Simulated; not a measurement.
# One shape, several levels: CBr2Cl2 (dibromodichloromethane)

Wanted: a comparison of 4 runs (HF/def2-SVP, PBE0/def2-SVP, SVWN5/aug-cc-pVDZ, PBE0/pcseg-2) of CBr2Cl2 (dibromodichloromethane). 

The calculation is run with an electronic-structure code.

9 further runs of the same task are left out: 1 that didn't finish, 8 set aside as unsound or not needed.

**1. The molecule**

CBr2Cl2 has 5 atoms, charge 0, and is taken as a singlet. SMILES: `ClC(Cl)(Br)Br`. The coordinates come from a PBE0-D4/def2-TZVP relaxation.

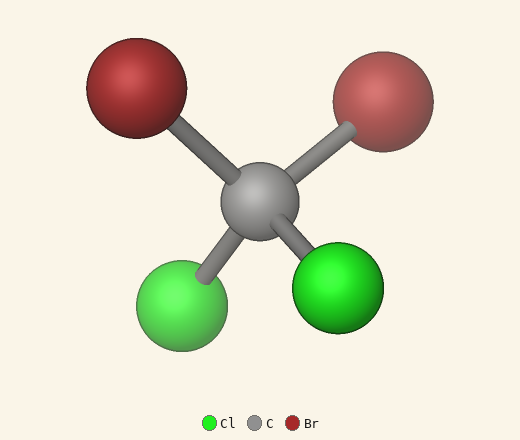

Viewed from a chosen angle; chlorine green, carbon grey, bromine red.

**2. Energy and gradient at HF/def2-SVP (run 1)**

Contents of run.yaml:

```yaml
crystal:
  periodic: [false, false, false]
  atoms:
    - {symbol: Cl, position_ang: [0.575900, -0.931900, 1.411700]}
    - {symbol: C, position_ang: [-0.009600, -0.014800, 0.034300]}
    - {symbol: Cl, position_ang: [-1.436900, 0.900100, 0.488900]}
    - {symbol: Br, position_ang: [-0.454900, -1.231600, -1.410000]}
    - {symbol: Br, position_ang: [1.375400, 1.204500, -0.566200]}
basis:
  gaussian:
    orbitals: def2-SVP
hamiltonian:
  xc: hf
accuracy: high
output: {forces: true, orbitals: {seedname: orbitals}}
```

Run with:

```
$ dft run run.yaml --threads 1 --pin off --max-ram 2610MiB --events-out events.jsonl --progress --plain --runs-dir runs
```

What it wrote:

```text
Warning: RAYON_NUM_THREADS=1 ignored (pool sized by the plan → 1); use --threads N
Functional definition: HF
  name "HF"
  exchange = exact_x
  correlation = 0
2203 factors; integrals over basis functions are off by at most 4.6e-9 eV
mean field evaluation 1: about -166003.3432 eV, gradient 3.8e1 eV
mean field evaluation 2: about -166003.8823 eV, gradient 3.9e1 eV
mean field evaluation 4: about -166008.1391 eV, gradient 3.0e0 eV
mean field evaluation 8: about -166008.2124 eV, gradient 1.8e-1 eV
mean field evaluation 16: about -166008.2126 eV, gradient 1.2e-7 eV
mean field -166008.21255061 eV, -6100.6892868271 hartree, gradient 1.1e-8 eV, S^2 0.000000; 0 other end points of the search recorded, 0 dependent functions left out
the calculation of the forces begins
reference -166008.21255061 eV, -6100.6892868271 hartree; 55, 55 occupied and 59, 59 virtual orbitals, 2203 factors
Total energy: -166008.21255061 eV, -6100.6892868271 hartree
Atom 0 at     0.575900    -0.931900     1.411700 Å, force     0.069343    -0.116055     0.186278 eV/Å
Atom 1 at    -0.009600    -0.014800     0.034300 Å, force     0.126804     0.000877    -0.272064 eV/Å
Atom 2 at    -1.436900     0.900100     0.488900 Å, force    -0.187416     0.116922     0.069584 eV/Å
Atom 3 at    -0.454900    -1.231600    -1.410000 Å, force    -0.014200    -0.014278     0.002540 eV/Å
Atom 4 at     1.375400     1.204500    -0.566200 Å, force     0.005469     0.012535     0.013662 eV/Å
Dipole moment:     0.014740     0.000007    -0.032245 e Å
```

Run time: 16 s. Hardware: 1 thread of Arm Neoverse V1, shared host; peak memory 0.47 GiB.

**3. Energy and gradient at PBE0/def2-SVP (run 2)**

Contents of job.yaml:

```yaml
crystal:
  periodic: [false, false, false]
  atoms:
    - {symbol: Cl, position_ang: [0.575900, -0.931900, 1.411700]}
    - {symbol: C, position_ang: [-0.009600, -0.014800, 0.034300]}
    - {symbol: Cl, position_ang: [-1.436900, 0.900100, 0.488900]}
    - {symbol: Br, position_ang: [-0.454900, -1.231600, -1.410000]}
    - {symbol: Br, position_ang: [1.375400, 1.204500, -0.566200]}
basis:
  gaussian:
    orbitals: def2-SVP
hamiltonian:
  xc: {name: PBE0}
accuracy: high
output: {forces: true, orbitals: {seedname: orbitals}}
```

Run with:

```
$ dft run job.yaml --threads 1 --pin off --max-ram 2610MiB --events-out events.jsonl --progress --plain --runs-dir runs
```

What it wrote:

```text
Warning: RAYON_NUM_THREADS=1 ignored (pool sized by the plan → 1); use --threads N
Functional definition: PBE0
  name "PBE0"
  parameter a = 0.25
  parameter kappa = 0.804
  parameter beta = 0.06672455060314922
  exchange = (1 - a)*pbe_x(kappa = kappa, mu = beta*pi^2/3) + a*exact_x
  correlation = pbe_c(beta = beta)
2203 factors; integrals over basis functions are off by at most 4.6e-9 eV
mean field evaluation 1: about -166122.2710 eV, gradient 1.3e1 eV
mean field evaluation 2: about -166121.3484 eV, gradient 2.4e1 eV
mean field evaluation 4: about -166122.6573 eV, gradient 4.7e-1 eV
mean field evaluation 8: about -166122.8427 eV, gradient 8.4e-2 eV
mean field evaluation 16: about -166122.8427 eV, gradient 5.6e-6 eV
mean field -166122.84267772 eV, -6104.9018662990 hartree, gradient 6.4e-8 eV, S^2 0.000000; 0 other end points of the search recorded, 0 dependent functions left out
the calculation of the forces begins
reference -166122.84267933 eV, -6104.9018663583 hartree; 55, 55 occupied and 59, 59 virtual orbitals, 2203 factors
Total energy: -166122.84267933 eV, -6104.9018663583 hartree
Atom 0 at     0.575900    -0.931900     1.411700 Å, force     0.078634    -0.113196     0.157721 eV/Å
Atom 1 at    -0.009600    -0.014800     0.034300 Å, force     0.042605     0.000539    -0.089602 eV/Å
Atom 2 at    -1.436900     0.900100     0.488900 Å, force    -0.171632     0.113979     0.043850 eV/Å
Atom 3 at    -0.454900    -1.231600    -1.410000 Å, force    -0.019937    -0.061007    -0.077674 eV/Å
Atom 4 at     1.375400     1.204500    -0.566200 Å, force     0.070330     0.059685    -0.034295 eV/Å
Dipole moment:     0.005296    -0.000026    -0.011726 e Å
```

Run time: 26 s. Hardware: 1 thread of Arm Neoverse V1, shared host; peak memory 0.52 GiB.

**4. Energy and gradient at SVWN5/aug-cc-pVDZ (run 3)**

Contents of job.yaml:

```yaml
crystal:
  periodic: [false, false, false]
  atoms:
    - symbol: Cl
      position_ang: [0.575900, -0.931900, 1.411700]
    - symbol: C
      position_ang: [-0.009600, -0.014800, 0.034300]
    - symbol: Cl
      position_ang: [-1.436900, 0.900100, 0.488900]
    - symbol: Br
      position_ang: [-0.454900, -1.231600, -1.410000]
    - symbol: Br
      position_ang: [1.375400, 1.204500, -0.566200]
basis:
  gaussian: {orbitals: aug-cc-pVDZ}
hamiltonian: {xc: {name: SVWN5}}
accuracy: high
output: {forces: true, orbitals: {seedname: orbitals}}
```

Run with:

```
$ dft run job.yaml --threads 1 --pin off --max-ram 2610MiB --events-out events.jsonl --progress --plain --runs-dir runs
```

What it wrote:

```text
Warning: RAYON_NUM_THREADS=1 ignored (pool sized by the plan → 1); use --threads N
Functional definition: SVWN5
  name "SVWN5"
  exchange = slater_x
  correlation = vwn5_c
2947 factors; integrals over basis functions are off by at most 4.3e-9 eV
mean field evaluation 1: about -165889.1223 eV, gradient 2.6e1 eV
mean field evaluation 2: about -165880.5946 eV, gradient 6.3e1 eV
mean field evaluation 4: about -165890.8030 eV, gradient 1.4e0 eV
mean field evaluation 8: about -165890.8081 eV, gradient 4.0e-2 eV
mean field evaluation 16: about -165890.8081 eV, gradient 1.3e-6 eV
mean field -165890.80806503 eV, -6096.3747515616 hartree, gradient 1.3e-8 eV, S^2 0.000000; 0 other end points of the search recorded, 0 dependent functions left out
the calculation of the forces begins
reference -165890.80806934 eV, -6096.3747517198 hartree; 55, 55 occupied and 94, 94 virtual orbitals, 2947 factors
Total energy: -165890.80806934 eV, -6096.3747517198 hartree
Atom 0 at     0.575900    -0.931900     1.411700 Å, force     0.080291    -0.111977     0.150540 eV/Å
Atom 1 at    -0.009600    -0.014800     0.034300 Å, force     0.057150     0.000518    -0.121565 eV/Å
Atom 2 at    -1.436900     0.900100     0.488900 Å, force    -0.167200     0.112719     0.037882 eV/Å
Atom 3 at    -0.454900    -1.231600    -1.410000 Å, force    -0.001794    -0.023078    -0.041933 eV/Å
Atom 4 at     1.375400     1.204500    -0.566200 Å, force     0.031553     0.021819    -0.024923 eV/Å
Dipole moment:    -0.001295    -0.000050     0.002596 e Å
```

It took 32 s on 1 thread of Arm Neoverse V1, shared host; peak memory 0.57 GiB.

**5. Energy and gradient at PBE0/pcseg-2 (run 4)**

Contents of run.yaml:

```yaml
crystal:
  periodic: [false, false, false]
  atoms:
    - symbol: Cl
      position_ang: [0.575900, -0.931900, 1.411700]
    - symbol: C
      position_ang: [-0.009600, -0.014800, 0.034300]
    - symbol: Cl
      position_ang: [-1.436900, 0.900100, 0.488900]
    - symbol: Br
      position_ang: [-0.454900, -1.231600, -1.410000]
    - symbol: Br
      position_ang: [1.375400, 1.204500, -0.566200]
basis:
  gaussian:
    orbitals: pcseg-2
hamiltonian:
  xc: {name: PBE0}
accuracy: high
output: {forces: true, orbitals: {seedname: orbitals}}
```

Run with:

```
$ dft run run.yaml --threads 1 --pin off --max-ram 2610MiB --events-out events.jsonl --progress --plain --runs-dir runs
```

What it wrote:

```text
Warning: RAYON_NUM_THREADS=1 ignored (pool sized by the plan → 1); use --threads N
[... 7 set-up lines as earlier in the session ...]
2989 factors; integrals over basis functions are off by at most 4.6e-9 eV
mean field evaluation 1: about -166152.0199 eV, gradient 9.7e0 eV
mean field evaluation 2: about -166152.1484 eV, gradient 6.0e0 eV
mean field evaluation 4: about -166152.2126 eV, gradient 1.5e0 eV
mean field evaluation 8: about -166152.4271 eV, gradient 9.3e-2 eV
mean field evaluation 16: about -166152.4272 eV, gradient 1.8e-5 eV
mean field -166152.42716634 eV, -6105.9890762030 hartree, gradient 4.6e-8 eV, S^2 0.000000; 0 other end points of the search recorded, 0 dependent functions left out
the calculation of the forces begins
reference -166152.42716844 eV, -6105.9890762802 hartree; 55, 55 occupied and 129, 129 virtual orbitals, 2989 factors
Total energy: -166152.42716844 eV, -6105.9890762802 hartree
Atom 0 at     0.575900    -0.931900     1.411700 Å, force     0.027510    -0.038891     0.054043 eV/Å
Atom 1 at    -0.009600    -0.014800     0.034300 Å, force    -0.000448     0.000463     0.004038 eV/Å
Atom 2 at    -1.436900     0.900100     0.488900 Å, force    -0.059561     0.039779     0.014943 eV/Å
Atom 3 at    -0.454900    -1.231600    -1.410000 Å, force    -0.011390    -0.037737    -0.050121 eV/Å
Atom 4 at     1.375400     1.204500    -0.566200 Å, force     0.043889     0.036386    -0.022904 eV/Å
Dipole moment:     0.004721    -0.000027    -0.010478 e Å
```

It took 73 s on 1 thread of Arm Neoverse V1, shared host; peak memory 0.97 GiB.

**6. Overview of the runs**

| run | level | energy (Eh) | dipole moment (D) | HOMO energy (eV) | LUMO energy (eV) | wall time |
| --- | --- | --- | --- | --- | --- | --- |
| 1 | HF/def2-SVP | -6100.689287 | 0.17 | -11.35 | 2.13 | 16 s |
| 2 | PBE0/def2-SVP | -6104.901866 | 0.06 | -8.25 | -1.82 | 26 s |
| 3 | SVWN5/aug-cc-pVDZ | -6096.374752 | 0.01 | -7.22 | -3.37 | 32 s |
| 4 | PBE0/pcseg-2 | -6105.989076 | 0.06 | -8.41 | -2.17 | 73 s |

**7. Summary of results**

```
                       quantity           value
            run 4: total energy  -6105.98908 Eh
           run 4: dipole moment          0.06 D
             run 4: HOMO energy        -8.41 eV
             run 4: LUMO energy        -2.17 eV
           run 4: HOMO–LUMO gap         6.24 eV
run 4: largest force on an atom      0.073 eV/Å
```

What this shows: The dipole moment (its size) runs from 0.01 D (SVWN5/aug-cc-pVDZ) to 0.17 D (HF/def2-SVP). The two ends differ in method and basis. The two dipoles point in opposite directions. The HOMO–LUMO gap runs from 3.85 eV (SVWN5/aug-cc-pVDZ) to 13.48 eV (HF/def2-SVP). Totals of different functionals can't be ranked against each other. All runs together took 2.4 min, the longest 73 s.
